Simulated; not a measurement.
# Phonon calculation, with input and output: Ga₂SbN

System: Ga₂SbN (P3m1, 4 atoms in the cell).
Method: DFT PBEsol, scalar-relativistic, plane waves, PAW, no spin polarisation.

It belongs to a series of runs on one base structure; here: phonon dispersion, density of states and thermodynamics.

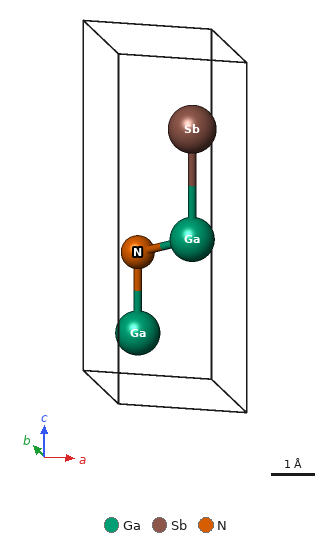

The input geometry (ball-and-stick view of the cell of the calculation, seen slightly off an axis). An atom can appear more than once, as a periodic image.

### Input
```yaml
crystal:
  lattice:
    - [3.1501176146, 0.0, 0.0]
    - [-1.5750588073, 2.7280818792, 0.0]
    - [0.0, 0.0, 8.6258009509]
  atoms:
    - { symbol: Ga, position: [0.3333333333, 0.6666666667, 0.1474361428] }
    - { symbol: Ga, position: [0.6666666667, 0.3333333333, 0.4549011186] }
    - { symbol: Sb, position: [0.6666666667, 0.3333333333, 0.7695314366] }
    - { symbol: "N", position: [0.3333333333, 0.6666666667, 0.3781313018] }
basis:
  ecutwfc: 420
kpoints:
  mp_grid: { grid: [12, 12, 6] }
hamiltonian:
  xc: pbesol
scf:
  occupations: { method: fermi_dirac, width: 0.15 }
output:
  eigenvalues: true
phonons:
  method: dfpt
  eigenvectors: true
  qmesh: [3, 3, 2]
  temperatures: { t_max: 1000, t_step: 100 }
  qpath:
    path:
      - [[0.0, 0.0, 0.0], [0.5, 0.0, 0.0], [0.33333333, 0.33333333, 0.0], [0.0, 0.0, 0.0], [0.0, 0.0, 0.5], [0.5, 0.0, 0.5], [0.33333333, 0.33333333, 0.5], [0.0, 0.0, 0.5]]
      - [[0.5, 0.0, 0.5], [0.5, 0.0, 0.0]]
      - [[0.33333333, 0.33333333, 0.5], [0.33333333, 0.33333333, 0.0]]
    npoints: 8
```

Run on 4 threads of Intel Xeon @ 2.90GHz (Ice Lake), 192 GiB of memory available, shared host.

Launched with:
```bash
dft run input.yaml --threads 4 --pin off --max-ram 12288MiB --backend cpu --events-out ev --progress --plain --runs-dir out
```

### The program's output
```
Warning: phonons: the dynamical matrix that this run interpolates holds no multipole term above the dipole-dipole one, and a site of this crystal is no centre of inversion, so its interpolated transverse optical and acoustic branches and sound speeds can stay off near Gamma, and the density of states and the thermodynamics with them. What a run solves at a wave vector of phonons.qpoints, Gamma apart, where the deck admits one, is free of this, and under fd what a larger phonons.supercell samples
band count auto-derived: 29 (N_el = 46.0; filled up to band 23; 28 by the electrons, moments and atoms)
Engine: dft, x86_64-unknown-linux-gnu
Pseudopotentials: kind: paw
Pseudopotential: Ga, paw, valence charge 13, recommended cutoff 420 eV (normal), Ga.paw
Pseudopotential: Sb, paw, valence charge 15, recommended cutoff 420 eV (normal), Sb.paw
Pseudopotential: N, paw, valence charge 5, recommended cutoff 420 eV (normal), N.paw
Functional definition: PBEsol
  exchange = pbesol_x
  correlation = pbesol_c
Crystal: 4 atoms, lattice volume = 74.128 Å³
Basis set: ecut = 420 eV, 1421 PW (Γ), exchange–correlation on 48×48×120 points (8 copies of the dense FFT grid, shifted against one another)
Bands: 29, of which v1, the nominal top of the filled ones, is band 23 counted from 1 (22 counted from 0)
Symmetry: 6 space group operations
k-points: 100 of 864 (time reversal used)
Non-local potential: Ga, projectors of the file, l = 0: 2, l = 1: 2, l = 2: 3, l = 3: 1
Non-local potential: Sb, projectors of the file, l = 0: 2, l = 1: 2, l = 2: 2, l = 3: 2
Non-local potential: N, projectors of the file, l = 0: 2, l = 1: 2, l = 2: 1
PAW form: soft (Blöchl's): semilocal exchange-correlation on the pseudo side does not see the compensation charge
PAW frozen core: Ga, regenerated for the run's functional, and the local potential with it (the file was generated under x = pbe(κ = 0.804, μ = 0.2195149727645171), c = pbe(β = 0.06672455060314922))
PAW frozen core: Sb, regenerated for the run's functional, and the local potential with it (the file was generated under x = pbe(κ = 0.804, μ = 0.2195149727645171), c = pbe(β = 0.06672455060314922))
PAW frozen core: N, regenerated for the run's functional, and the local potential with it (the file was generated under x = pbe(κ = 0.804, μ = 0.2195149727645171), c = pbe(β = 0.06672455060314922))
PAW one-centre angular grid: Ga, 590 points (default); XC on 64 Gauss nodes
PAW one-centre angular grid: Sb, 590 points (default); XC on 64 Gauss nodes
PAW one-centre angular grid: N, 110 points (default); XC on 64 Gauss nodes
Initial density: superposition of atomic densities (neutral atoms: chi_scale 0, normalization atom), corrected by the library's trained network
Initial wavefunctions: pseudopotential atomic-orbital guess
Functional: x = pbesol(κ = 0.804, μ = 0.12345679012345678), c = pbesol(β = 0.046)
SCF iter   1: F=—  HF=-14273.294429 eV  |F-HF|=—  |Δ(HF+E_count)|=         —  Δρ=6.88e-3  dr2=5.69e-2  ethr=1.77e-3  ⟨swp⟩=6.0  Hψ=13355  notcnv=0
preconditioner: auto → Kerker (q_TF=auto, 2.520 Å⁻¹)  [metal: Δε(μ)=0.016 eV  Ē_g=18.817 eV  σ=0.150 eV  W_gap=0.03  n_scr=24 (ndim 8)  ℏωp=29.3 eV  f_vac=0.001  D(μ)=1.14/eV (n_scr^D=4)]
SCF iter   2: F=—  HF=-14273.285009 eV  |F-HF|=—  |Δ(HF+E_count)|=   9.42e-3  Δρ=2.99e-3  dr2=3.41e-2  ethr=1.24e-4  ⟨swp⟩=1.4  Hψ=3746  notcnv=0
SCF iter   3: F=—  HF=-14273.280584 eV  |F-HF|=—  |Δ(HF+E_count)|=   4.43e-3  Δρ=1.58e-3  dr2=1.44e-2  ethr=7.42e-5  ⟨swp⟩=1.0  Hψ=2877  notcnv=0  defer=2
SCF iter   4: F=—  HF=-14273.277689 eV  |F-HF|=—  |Δ(HF+E_count)|=   2.90e-3  Δρ=8.23e-4  dr2=1.76e-3  ethr=3.12e-5  ⟨swp⟩=2.5  Hψ=4580  notcnv=0  defer=2
SCF iter   5: F=—  HF=-14273.277331 eV  |F-HF|=—  |Δ(HF+E_count)|=   3.58e-4  Δρ=4.25e-4  dr2=3.45e-4  ethr=3.82e-6  ⟨swp⟩=2.0  Hψ=4546  notcnv=0  defer=2
SCF iter   6: F=—  HF=-14273.277193 eV  |F-HF|=—  |Δ(HF+E_count)|=   1.39e-4  Δρ=1.74e-4  dr2=6.56e-5  ethr=7.50e-7  ⟨swp⟩=2.0  Hψ=4606  notcnv=0  defer=2
SCF iter   7: F=—  HF=-14273.277179 eV  |F-HF|=—  |Δ(HF+E_count)|=   1.36e-5  Δρ=7.77e-5  dr2=9.38e-6  ethr=1.43e-7  ⟨swp⟩=2.6  Hψ=4689  notcnv=0  defer=2
SCF iter   8: F=—  HF=-14273.277180 eV  |F-HF|=—  |Δ(HF+E_count)|=   6.84e-7  Δρ=1.84e-5  dr2=6.34e-7  ethr=2.04e-8  ⟨swp⟩=1.8  Hψ=3118  notcnv=0  defer=2
SCF iter   9: F=—  HF=-14273.277180 eV  |F-HF|=—  |Δ(HF+E_count)|=   2.93e-7  Δρ=5.69e-6  dr2=4.27e-8  ethr=1.38e-9  ⟨swp⟩=2.1  Hψ=3508  notcnv=0  defer=5
SCF iter  10: F=—  HF=-14273.277180 eV  |F-HF|=—  |Δ(HF+E_count)|=  3.22e-10  Δρ=4.31e-6  dr2=1.10e-8  ethr=9.28e-11  ⟨swp⟩=2.0  Hψ=4667  notcnv=0  defer=5
SCF iter  11: F=—  HF=-14273.277180 eV  |F-HF|=—  |Δ(HF+E_count)|=   8.27e-9  Δρ=1.42e-6  dr2=2.27e-9  ethr=2.40e-11  ⟨swp⟩=2.0  Hψ=4661  notcnv=0  defer=5
SCF iter  12: F=—  HF=-14273.277180 eV  |F-HF|=—  |Δ(HF+E_count)|=  2.44e-10  Δρ=8.09e-7  dr2=8.13e-10  ethr=4.93e-12  ⟨swp⟩=2.0  Hψ=4664  notcnv=0  defer=5
SCF iter  13: F=—  HF=-14273.277180 eV  |F-HF|=—  |Δ(HF+E_count)|=  1.20e-10  Δρ=2.19e-7  dr2=9.36e-11  ethr=1.77e-12  ⟨swp⟩=2.0  Hψ=4558  notcnv=0  defer=5
SCF iter  14: F=—  HF=-14273.277180 eV  |F-HF|=—  |Δ(HF+E_count)|=  1.09e-11  Δρ=1.54e-7  dr2=2.66e-11  ethr=1.00e-12  ⟨swp⟩=2.1  Hψ=3949  notcnv=0  defer=5
SCF iter  15: F=-14273.277180 eV  HF=-14273.277180 eV  |F-HF|=0.00e0  |Δ(HF+E_count)|=  1.46e-11  Δρ=4.00e-8  dr2=4.76e-12  ethr=1.00e-12  ⟨swp⟩=6.5  Hψ=12713  notcnv=0
the search or the solves at the SCF's close seem to have found levels that the self-consistency loop had missed (the run counts 2). By its estimate they hold under 1e-12 electrons; where the run keeps them, the occupations were computed again with them
SCF 1 converged in 15 iterations: F = -14273.277180 eV  dr2 = 4.76e-12
  greatest PAW one-centre occupation: 0.997 electrons in one spin orbital (limit 2), on the Sb atom at site 2 (counted from 0), in its partial waves of l = 2
Initial density: read from a saved state, or passed on in memory by an earlier SCF of this step, an earlier step, the calling program or the single point that the run made first
iter 1 solved again at ethr=1.59e-7 eV; its pass at ethr=3.10e-3 eV (dr2=7.30e-5 eV) is discarded
SCF iter   1: F=—  HF=-14273.277179 eV  |F-HF|=—  |Δ(HF+E_count)|=         —  Δρ=1.98e-6  dr2=3.07e-9  ethr=1.59e-7  ⟨swp⟩=2.7  Hψ=19639  notcnv=0
eigensolver tolerance schedule: the retry pair's looser diagonalisation over-reported the residual by 23787.51 of it (diagonalisation noise at an unbounded share of the residual, at the tolerance the schedule requests for it); recorded, not acted on — ethr = c·dr2/N_el stays at c = 1.0e-1
preconditioner: auto → Kerker (q_TF=auto, 2.520 Å⁻¹)  [metal: Δε(μ)=0.004 eV  Ē_g=18.842 eV  σ=0.150 eV  W_gap=0.01  n_scr=24 (ndim 8)  ℏωp=29.3 eV  f_vac=0.000  D(μ)=1.16/eV (n_scr^D=4)]
SCF iter   2: F=—  HF=-14273.277180 eV  |F-HF|=—  |Δ(HF+E_count)|=   7.12e-7  Δρ=7.50e-7  dr2=5.15e-10  ethr=6.67e-12  ⟨swp⟩=3.5  Hψ=7539  notcnv=0
SCF iter   3: F=—  HF=-14273.277180 eV  |F-HF|=—  |Δ(HF+E_count)|=  6.55e-11  Δρ=5.43e-7  dr2=2.56e-10  ethr=1.12e-12  ⟨swp⟩=1.0  Hψ=2900  notcnv=0
SCF iter   4: F=—  HF=-14273.277180 eV  |F-HF|=—  |Δ(HF+E_count)|=  4.55e-11  Δρ=3.49e-7  dr2=1.02e-10  ethr=1.00e-12  ⟨swp⟩=1.0  Hψ=2900  notcnv=0
SCF iter   5: F=—  HF=-14273.277180 eV  |F-HF|=—  |Δ(HF+E_count)|=  1.64e-11  Δρ=2.19e-7  dr2=4.10e-11  ethr=1.00e-12  ⟨swp⟩=1.0  Hψ=2900  notcnv=0
SCF iter   6: F=—  HF=-14273.277180 eV  |F-HF|=—  |Δ(HF+E_count)|=  7.28e-12  Δρ=1.54e-7  dr2=2.07e-11  ethr=1.00e-12  ⟨swp⟩=1.0  Hψ=2900  notcnv=0
SCF iter   7: F=-14273.277180 eV  HF=-14273.277180 eV  |F-HF|=3.64e-12  |Δ(HF+E_count)|=  1.82e-12  Δρ=3.33e-8  dr2=1.25e-12  ethr=1.00e-12  ⟨swp⟩=2.0  Hψ=6866  notcnv=0
SCF 2 converged in 7 iterations: F = -14273.277180 eV  dr2 = 1.25e-12
phonons: the bands overlap, so this run is a metal and interpolates without the dipole-dipole term. If the crystal is really an insulator or semiconductor, its LO-TO splitting is missing
NSCF: frozen V_eff on 100 k-points
NSCF: frozen V_eff on 242 k-points
DFPT response loops at q = (0, 0, 0) (fractional): preconditioner auto → Kerker (q_TF=auto, 2.520 Å⁻¹) (partly filled bands, converged f_vac=0.000); β = 1.00, the filter's whole step (`scf.mixing.beta` (0.50) is not read by the response loops under this deck's `scf.mixing.preconditioner`; to damp them name `kerker` or `kerker_dos`, under which they read `scf.mixing.beta`, and type it under 1.00, their step now; both keys bind the ground state too); Broyden in place of MSR1
NSCF: frozen V_eff on 484 k-points
DFPT response loops at q = (0, 0, -0.5) (fractional): mixed as the last ones told, above
NSCF: frozen V_eff on 936 k-points
DFPT response loops at q = (0, 0.3333333333333333, 0) (fractional): mixed as the last ones told, above
NSCF: frozen V_eff on 936 k-points
DFPT response loops at q = (0, 0.3333333333333333, -0.5) (fractional): mixed as the last ones told, above
NSCF: frozen V_eff on 888 k-points
DFPT response loops at q = (0.3333333333333333, 0.3333333333333333, 0) (fractional): mixed as the last ones told, above
NSCF: frozen V_eff on 888 k-points
DFPT response loops at q = (0.3333333333333333, 0.3333333333333333, -0.5) (fractional): mixed as the last ones told, above
SCF converged after 15 iterations
Free energy (F): -14273.277180 eV
Harris-Foulkes:  -14273.277180 eV  (|F-HF|=0.00e0)
Internal energy: -14273.192989 eV  (E = F + TS)
E sigma→0 (E₀):  -14273.235085 eV
Entropy (-TS):   -0.084190 eV (-21.048 meV/atom)
Fermi energy:    9.402720 eV
--- Per-component energies (eV) ---
  E_band       = -237.167651
  E_kinetic    = 568.172444
  E_local      = -5833.612846  (includes V_loc(G=0)·N_el)
  E_nonlocal   = 1262.548779
  E_hartree    = 2694.546276
  E_xc         = -333.581423
  E_vxc        = -288.136032  (∫ρ·V_xc dr)
  E_paw        = -8520.859754  (= ΣΔE_a)
  E_vpaw       = -1335.232398  (= ΣTr[D̂ρ^β])
  E_aug_tail   = -0.000098  (compensation charges beyond the density's cutoff)
  E_ewald      = -4112.492279
  E_core_change = 2.085911  (= ΣΔE_core)
  E_smearing   = -0.084190  (= −TS)
  E_closure    = 0.000000  (closes the sum)
  Σ components = -14273.277180   (vs F -14273.277180, Δ=0.00e0)
--- Band table (eV; the first three rows and the last of 100) ---
  k-point 0: bands = ["-19.5784", "-19.5784", "-19.4590", "-19.3886", "-19.3886", "-7.1704", "-5.1852", "-5.1563", "-5.1563", "-5.1374", "-5.1374", "-4.9718", "-4.9718", "-4.8893", "-4.8893", "-4.7365", "-2.5893", "1.0225", "4.9841", "5.9995", "7.8683", "7.8683", "11.8640", "13.3667", "15.8467", "15.8467", "16.4842", "18.8682", "18.8682"]
  k-point 1: bands = ["-19.5784", "-19.5784", "-19.4590", "-19.3887", "-19.3887", "-7.1700", "-5.1840", "-5.1563", "-5.1563", "-5.1374", "-5.1374", "-4.9718", "-4.9718", "-4.8893", "-4.8893", "-4.7378", "-2.6022", "1.1242", "4.4092", "6.6704", "7.8682", "7.8682", "11.4078", "13.6843", "15.8448", "15.8448", "16.3198", "18.8878", "18.8878"]
  k-point 2: bands = ["-19.5784", "-19.5784", "-19.4590", "-19.3887", "-19.3887", "-7.1692", "-5.1816", "-5.1563", "-5.1563", "-5.1374", "-5.1374", "-4.9718", "-4.9718", "-4.8894", "-4.8894", "-4.7404", "-2.6274", "1.3680", "3.7025", "7.6596", "7.8682", "7.8682", "10.5553", "14.1668", "15.8410", "15.8410", "15.9773", "18.9331", "18.9331"]
  k-point 99: bands = ["-19.5100", "-19.5099", "-19.4325", "-19.4325", "-19.3667", "-6.6172", "-5.1289", "-5.0947", "-5.0843", "-5.0565", "-5.0432", "-4.9850", "-4.9547", "-4.9267", "-4.8841", "-3.0069", "1.8208", "2.9274", "3.9526", "4.6984", "6.2232", "6.3605", "8.7223", "8.9758", "9.7453", "9.9855", "13.4033", "15.2588", "15.4686"]
--- Phonons (Γ-DFPT): 8 representative perturbations + reference (Σ response iterations 30) ---
  ASR residual: 6.395e-5 → 0.000e0 eV/Å²; symmetrization residual: 9.974e-6 eV/Å²
  ASR residual per site (eV/Å²): 6.39e-5 8.57e-6 6.22e-5 3.21e-5
  Γ frequencies (cm⁻¹): 0.00 0.00 0.00 40.77 40.77 80.28 80.28 127.34 248.43 494.29 547.92 547.92
--- Phonons (arbitrary-q DFPT): 6 irreducible q on the 3×3×2 mesh ---
  q = [0.0000, 0.0000, 0.0000] (star 1, of the zone-centre solve; hermiticity 1.52e-6, symmetrization 9.71e-13): -0.00 0.00 0.00 40.77 40.77 80.28 80.28 127.34 248.43 494.29 547.92 547.92
  q = [0.0000, 0.0000, -0.5000] (star 1, 8 solved perturbations in 1368 linear systems a pass and spin channel, the states on 242 of 864 k-point pairs; hermiticity 1.35e-6, symmetrization 3.94e-12): -19.58 -19.58 37.49 41.07 41.07 79.55 79.55 125.82 245.11 514.49 547.95 547.95
  q = [0.0000, 0.3333, 0.0000] (star 6, 12 solved perturbations on 468 of 864 k-point pairs; hermiticity 5.68e-7, symmetrization 5.85e-14): 12.05 47.18 50.60 73.05 106.43 121.61 136.17 185.74 267.05 497.99 575.27 647.58
  q = [0.0000, 0.3333, -0.5000] (star 6, 12 solved perturbations on 468 of 864 k-point pairs; hermiticity 5.62e-7, symmetrization 3.74e-14): 4.61 46.37 51.14 81.61 106.19 119.56 136.06 183.99 266.42 505.48 575.54 644.63
  q = [0.3333, 0.3333, 0.0000] (star 2, 8 solved perturbations in 2424 linear systems a pass and spin channel, the states on 444 of 864 k-point pairs; hermiticity 3.77e-7, symmetrization 5.54e-7): 58.09 68.12 73.71 85.95 90.57 118.66 177.28 216.98 272.63 502.03 614.17 652.48
  q = [0.3333, 0.3333, -0.5000] (star 2, 8 solved perturbations in 2424 linear systems a pass and spin channel, the states on 444 of 864 k-point pairs; hermiticity 4.10e-7, symmetrization 6.32e-7): 48.93 65.89 83.73 86.00 90.64 119.26 174.73 216.19 272.40 500.57 613.54 650.33
  sum rule: each row above includes the acoustic sum rule's correction from the zone centre's row sums; it moved no ω² by more than (0.79 cm⁻¹)²
  mesh force constants: q→R imaginary residual 1.78e-16; ASR residual 6.395e-5 → 0.000e0 eV/Å²; symmetrization residual 1.066e-14 eV/Å²
  interpolated dispersion: 75 rows × 12 modes
  density of states and harmonic sums: on the 24×24×8 q-mesh, interpolated from the force constants of a 3×3×2 supercell (no non-analytic term)
  largest difference from the sums on the solved wave vectors: F 9.70e-3 eV, S 2.85e-5 and C_V 1.57e-5 eV/K
  zero-point energy: 0.169046 eV/cell   skipped modes (ω ≤ 0): 69, of them read as no rigid motion or as one in doubt: 66 (9.549e-2 modes/cell left out, lowest -19.58 cm⁻¹)   left out of the sums: 8.01e-3 of the cell's modes: C_V's classical limit lies that fraction below 3 k_B per atom; for a crystal, a wire or a layer, F and S can be off by more, and a phonons.interpolated_qmesh denser along its periods is the remedy for the sampling
```

### File phthermo.tsv
```
# format = dft-phthermo/1
# interpolated_qmesh = 24 24 8
# force_constants_supercell = 3 3 2
# non_analytic_term = not included (the non-analytic LO-TO correction is not applied to the interpolated dynamical matrix; polar crystals: no LO-TO splitting at GAMMA, and LO and other optical branches, acoustic branches and sound speeds, and with them the density of states and the thermodynamics, can be off between the wave vectors that the force constants were sampled on, most near GAMMA; a larger extent of the force constants narrows that region and is not shown to mend the acoustic slopes)
# zero_point_energy_ev = 1.6904568903e-1
# n_skipped_modes = 69
# share_of_modes_left_out = 8.0114293981e-3
# vibrations_at_or_below_zero_n_entries = 66
# vibrations_at_or_below_zero_modes_per_cell = 9.5486111111e-2
# vibrations_at_or_below_zero_lowest_omega_inv_cm = -19.581
# rigid_motions_known_by = geometry
# t_k	f_vib_ev	s_ev_per_k	c_v_ev_per_k
0.0000	1.6904568903e-1	0.0000000000e0	0.0000000000e0
100.0000	1.3762110380e-1	6.6835740621e-4	6.0666125295e-4
200.0000	4.4880026724e-2	1.1518759826e-3	7.8854017063e-4
300.0000	-8.8128576604e-2	1.4918964242e-3	8.8498482083e-4
400.0000	-2.5094174008e-1	1.7542529324e-3	9.3618230219e-4
500.0000	-4.3732153433e-1	1.9665153186e-3	9.6476685585e-4
600.0000	-6.4309347138e-1	2.1440508348e-3	9.8189513920e-4
700.0000	-8.6529201724e-1	2.2962907436e-3	9.9283236013e-4
800.0000	-1.1017152244e0	2.4293759858e-3	1.0001933340e-3
900.0000	-1.3506697305e0	2.5474972676e-3	1.0053645336e-3
1000.0000	-1.6108158448e0	2.6536277080e-3	1.0091274582e-3
```

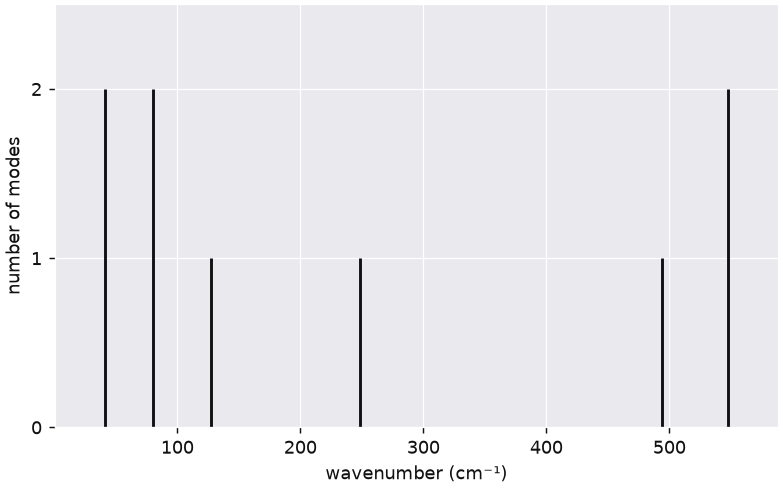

Optical phonons at the zone centre (no LO–TO term); neighbouring modes closer than 3 cm⁻¹ are counted in one stick. 9 modes from 41 to 548 cm⁻¹, none imaginary.

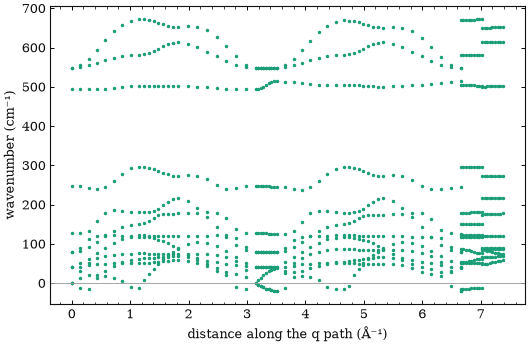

Phonon frequencies along the path of the input (imaginary ones negative). The highest is 672 cm⁻¹; the lowest is 20i cm⁻¹, so the structure is dynamically unstable.

### Key numbers

| quantity | value |
| --- | --- |
| outcome | converged |
| space group (tolerance 0.01 Å) | P3m1 (156) |
| electrons treated | 46 |
| free energy | −14273.2772 eV |
| Fermi energy | 9.403 eV |
| gap on the k-point mesh | none (metallic) |
| wall time | 17 min (CPU time 62 min) |
| peak memory | 2.7 GiB |

### Notes

Results for this metal are sensitive to the k-point mesh.
